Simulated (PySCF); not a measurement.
**C$_{4}$H$_{11}$FO$_{3}$Si$_{2}$: density, localisation and related maps**

```xyz
21

C    -4.5567   -0.5151    0.5432
O    -3.1499   -0.5815    0.7667
C    -2.3643    0.1166   -0.0515
O    -2.7816    0.7937   -0.9637
Si   -0.5128   -0.0856    0.4092
Si    0.6523    1.0153   -1.2601
C     2.4494    0.9028   -0.5685
F     2.6243    1.8367    0.4567
O     2.5216   -0.3721   -0.0498
C     3.7835   -0.7517    0.4726
H    -4.8058   -0.9786   -0.4131
H    -5.0224   -1.0543    1.3638
H    -4.8850    0.5257    0.5234
H    -0.3002   -1.5324    0.5399
H    -0.3857    0.4699    1.7650
H     0.4120    2.4422   -1.5078
H     0.7373    0.3689   -2.5793
H     3.2737    1.1106   -1.2663
H     3.6933   -1.7933    0.7717
H     4.5612   -0.6496   -0.2918
H     4.0469   -0.1391    1.3392
```

Geometry: GFN2-xTB.

These are results of PySCF 2.14.0, PBE0/pcSseg-1, SCF density, gas phase, non-relativistic, not measurements.

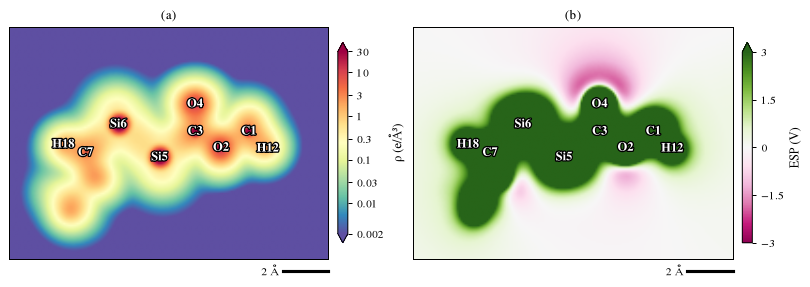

Figure 1. (a) electron density; (b) electrostatic potential on the plane of atoms C3, Si5 and Si6.

Q: What do the fields say about this system?

A:
- The plane passes through C, O, Si and H nuclei.
- C–O (1.21 Å): ρ is about 3.3 e/Å³ halfway.
- C–Si (1.92 Å): ρ is about 0.91 e/Å³ halfway.
- Si–Si (2.31 Å): the density is about 0.67 e/Å³ at the midpoint.
- C–H (1.09 Å): ρ is about 2.1 e/Å³ halfway.
- C–O (1.33 Å): ρ at the midpoint is about 2.5 e/Å³.
- In this plane, outside the dense part of the molecule, the potential is most negative (−1.9 V) near O4.

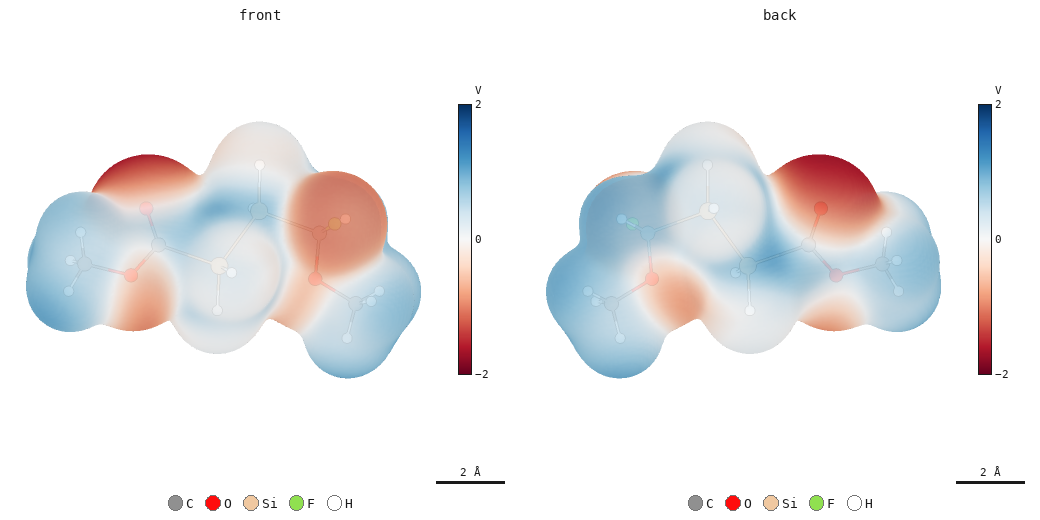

Figure 2. The electrostatic potential painted on the density surface at 0.002 e/bohr³, seen from the front and from behind; the colour scale runs from red (negative) to blue (positive).

Q: Which sites attract a positive test charge, and which a negative one?

A: A positive charge is drawn to the negative regions and a negative charge to the positive ones. The most negative region (about −1.6 V, or −37 kcal/mol for a unit charge) lies over O4, the most positive (about +1.0 V, or +23 kcal/mol for a unit charge) over the C, H and Si atoms. O4 is a likely acceptor of a hydrogen bond.

Q: How polar is the molecule by this calculation?

A: Its dipole moment is 2.13 D.

Run time: the PBE0/pcSseg-1 NMR shielding run behind this (21 atoms in its input) took 1.8 min on one thread of Arm Neoverse N1, with a peak memory of 1.1 GiB. The host was shared, so the time is rough.
